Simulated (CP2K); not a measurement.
# CH3LiO (SMILES [Li][O]C): PM6

What is the vertical singlet–triplet gap of CH3LiO at PM6? The job is set up through an ASE script.

The results are computed with CP2K 2026.2.

1 further run of the same task is left out (set aside as unsound or not needed).

## Step 1: The structure to begin with

CH3LiO: 6 atoms, total charge 0, spin state singlet. As SMILES, `[Li][O]C`. The coordinates come from a PBE0-D4/def2-TZVP relaxation.

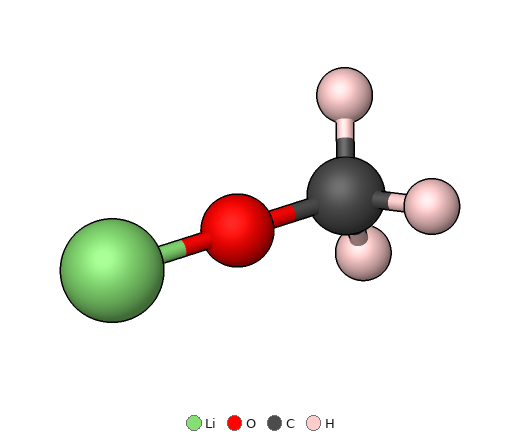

The structure, seen from a chosen angle (lithium green, oxygen red, carbon dark grey, hydrogen pink).

## Step 2: Energy and forces at PM6

Contents of calc.py:

```python
import numpy as np
from ase import Atoms
from ase.calculators.cp2k import CP2K

atoms = Atoms(['Li', 'O', 'C', 'H', 'H', 'H'],
              positions=[(-1.839400, -1.015400, -1.240600),
                         (-0.645300, -0.365700, -0.443200),
                         (0.389500, 0.197500, 0.247700),
                         (1.028500, -0.554300, 0.746000),
                         (1.061700, 0.790000, -0.399500),
                         (0.047100, 0.884000, 1.043500)])
atoms.set_cell([18.9, 17.9, 18.3])
atoms.center()
inp = """
&FORCE_EVAL
    METHOD QS
    &DFT
        &QS
            METHOD PM6
            EPS_DEFAULT 1.0E-10
            &SE
                &COULOMB
                    CUTOFF [angstrom] 50
                    RC_RANGE [angstrom] 0
                &END COULOMB
                &EXCHANGE
                    CUTOFF [angstrom] 50
                    RC_RANGE [angstrom] 0
                &END EXCHANGE
            &END SE
        &END QS
        &POISSON
            PERIODIC NONE
            POISSON_SOLVER ANALYTIC
        &END POISSON
        &SCF
            SCF_GUESS ATOMIC
            EPS_SCF 1.0E-07
            MAX_SCF 100
            &DIAGONALIZATION
                ALGORITHM STANDARD
            &END DIAGONALIZATION
            &MIXING
                METHOD DIRECT_P_MIXING
                ALPHA 0.4
            &END MIXING
        &END SCF
        &PRINT
            &MOMENTS
                PERIODIC F
                REFERENCE COM
                MAX_MOMENT 1
            &END MOMENTS
            &MO ON
                ENERGIES T
                OCCUPATION_NUMBERS T
                NDIGITS 6
                &EACH
                    QS_SCF 0
                &END EACH
                ADD_LAST NUMERIC
            &END MO
            &HIRSHFELD OFF
            &END HIRSHFELD
        &END PRINT
    &END DFT
    &SUBSYS
    &END SUBSYS
&END FORCE_EVAL
"""
calc = CP2K(command="cp2k.psmp -s", label="calc", inp=inp, basis_set=None, basis_set_file=None, potential_file=None, pseudo_potential=None, xc=None, cutoff=None, max_scf=None, charge=None, uks=False,
            force_eval_method=None, print_level="LOW", poisson_solver=None, stress_tensor=False)
atoms.calc = calc
e = atoms.get_potential_energy()
f = atoms.get_forces()
print(f"energy = {e:.6f} eV")
print("forces (eV/angstrom):")
for s, v in zip(atoms.get_chemical_symbols(), f):
    print(f"{s:2s} {v[0]:10.5f} {v[1]:10.5f} {v[2]:10.5f}")
```

The run is started by

```sh
OMP_NUM_THREADS=1 python calc.py
```

What it wrote:

```text
energy = -461.351550 eV
forces (eV/angstrom):
Li   -0.45882   -0.24955   -0.30645
O     1.24628    0.67811    0.83229
C     0.14174    0.07684    0.09508
H    -0.29093   -0.22384   -0.19008
H    -0.28882   -0.14351   -0.25842
H    -0.34946   -0.13806   -0.17242
```

calc.out, cut to the lines that bear on the results:

```text
CP2K| version string:                                       CP2K version 2026.2
[...]
 GLOBAL| Method name                                                        CP2K
[...]
 GLOBAL| Run type                                                   ENERGY_FORCE
[...]
 *** WARNING in qs_kind_types.F:2264 :: Information provided in the input ***
 *** file regarding BASIS for KIND <Li> will be ignored!                  ***
 *** WARNING in qs_kind_types.F:2264 :: Information provided in the input ***
 *** file regarding BASIS for KIND <O> will be ignored!                   ***
 *** WARNING in qs_kind_types.F:2264 :: Information provided in the input ***
 *** file regarding BASIS for KIND <C> will be ignored!                   ***
 *** WARNING in qs_kind_types.F:2264 :: Information provided in the input ***
 *** file regarding BASIS for KIND <H> will be ignored!                   ***
[...]
  *** SCF run converged in    16 steps ***
[...]
 SE_DIPOLE| Moment [Debye]          3.39102627       1.84482765       2.26461110
 SE_DIPOLE| Derivative [a.u.]       0.00000000       0.00000000       0.00000000
 ENERGY| Total FORCE_EVAL ( QS ) energy [hartree]            -16.954358232685355
[...]
```

It took 1.9 s on 1 thread of AMD EPYC 7R43 (Zen 3), shared host; peak memory 0.18 GiB.

## Step 3: The triplet at the same level

Contents of job.py:

```python
import numpy as np
from ase import Atoms
from ase.calculators.cp2k import CP2K

atoms = Atoms(['Li', 'O', 'C', 'H', 'H', 'H'],
              positions=[(-1.839400, -1.015400, -1.240600),
                         (-0.645300, -0.365700, -0.443200),
                         (0.389500, 0.197500, 0.247700),
                         (1.028500, -0.554300, 0.746000),
                         (1.061700, 0.790000, -0.399500),
                         (0.047100, 0.884000, 1.043500)])
atoms.set_cell([18.9, 17.9, 18.3])
atoms.center()
cp2k_input = """
&FORCE_EVAL
  METHOD QS
  &DFT
    MULTIPLICITY 3
    LSD T
    # Quickstep
    &QS
      METHOD PM6
      EPS_DEFAULT 1.0E-10
      &SE
        &COULOMB
          CUTOFF [angstrom] 50
          RC_RANGE [angstrom] 0
        &END COULOMB
        &EXCHANGE
          CUTOFF [angstrom] 50
          RC_RANGE [angstrom] 0
        &END EXCHANGE
      &END SE
    &END QS
    &POISSON
      PERIODIC NONE
      POISSON_SOLVER ANALYTIC
    &END POISSON
    &SCF
      SCF_GUESS ATOMIC
      EPS_SCF 1.0E-07
      MAX_SCF 30
      &OT
        MINIMIZER DIIS
        PRECONDITIONER FULL_SINGLE_INVERSE
      &END OT
      &OUTER_SCF
        EPS_SCF 1.0E-07
        MAX_SCF 5
      &END OUTER_SCF
    &END SCF
    # extra output
    &PRINT
      &MOMENTS
        PERIODIC F
        REFERENCE COM
        MAX_MOMENT 1
      &END MOMENTS
      &MO_CUBES
        NLUMO 5
        NHOMO -1
        WRITE_CUBE F
      &END MO_CUBES
      &HIRSHFELD OFF
      &END HIRSHFELD
    &END PRINT
  &END DFT
  # structure
  &SUBSYS
  &END SUBSYS
&END FORCE_EVAL
"""
cp2k = CP2K(command="cp2k.psmp -s", label="gas", inp=cp2k_input, basis_set=None, basis_set_file=None, potential_file=None, pseudo_potential=None, xc=None, cutoff=None, max_scf=None, charge=None, uks=False,
            force_eval_method=None, print_level="LOW", poisson_solver=None, stress_tensor=False)
atoms.calc = cp2k
print("E / eV:", round(atoms.get_potential_energy(), 6))
forces = atoms.get_forces()
print(np.array2string(forces, precision=5, suppress_small=True))
print("largest force / (eV/A): %.4f" % np.linalg.norm(forces, axis=1).max())
```

The run is started by

```sh
OMP_NUM_THREADS=1 python job.py
```

What it wrote:

```text
E / eV: -457.061665
[[-1.30928 -0.7031  -0.86548]
 [-0.80822 -0.71838 -0.79441]
 [ 2.75574  2.23607  2.50966]
 [-0.28457 -0.04531 -0.48986]
 [-0.24857 -0.49994 -0.11718]
 [-0.1051  -0.26935 -0.24274]]
largest force / (eV/A): 4.3466
```

gas.out, cut to the lines that bear on the results:

```text
CP2K| version string:                                       CP2K version 2026.2
[...]
 GLOBAL| Method name                                                        CP2K
[...]
 GLOBAL| Run type                                                   ENERGY_FORCE
[...]
 *** WARNING in qs_kind_types.F:2264 :: Information provided in the input ***
 *** file regarding BASIS for KIND <Li> will be ignored!                  ***
 *** WARNING in qs_kind_types.F:2264 :: Information provided in the input ***
 *** file regarding BASIS for KIND <O> will be ignored!                   ***
 *** WARNING in qs_kind_types.F:2264 :: Information provided in the input ***
 *** file regarding BASIS for KIND <C> will be ignored!                   ***
 *** WARNING in qs_kind_types.F:2264 :: Information provided in the input ***
 *** file regarding BASIS for KIND <H> will be ignored!                   ***
[...]
  *** SCF run converged in     4 steps ***
[...]
 SE_DIPOLE| Moment [Debye]          3.10435046       1.97546027       2.33561752
 SE_DIPOLE| Derivative [a.u.]       0.00000000       0.00000000       0.00000000
 *** WARNING in qs_scf_post_se.F:140 :: Printing of MO cube files not ***
 *** implemented for Semi-Empirical method.                           ***
 ENERGY| Total FORCE_EVAL ( QS ) energy [hartree]            -16.796707861251988
[...]
```

It took 3.3 s on 1 thread of AMD EPYC 7R43 (Zen 3), shared host; peak memory 0.18 GiB.

## Step 4: Results

Level: PM6.

| quantity | value |
| --- | --- |
| singlet: total energy | -16.95436 Eh |
| singlet: dipole moment | 4.48 D |
| singlet: HOMO energy | -8.72 eV |
| singlet: heat of formation | -49.2 kcal/mol |
| triplet: total energy | -16.79671 Eh |
| triplet: dipole moment | 4.36 D |
| triplet: heat of formation | 49.7 kcal/mol |
| vertical energy of the triplet above the singlet | 4.290 eV |

What this shows: At this shape the triplet lies 4.29 eV (414 kJ/mol) above the singlet.
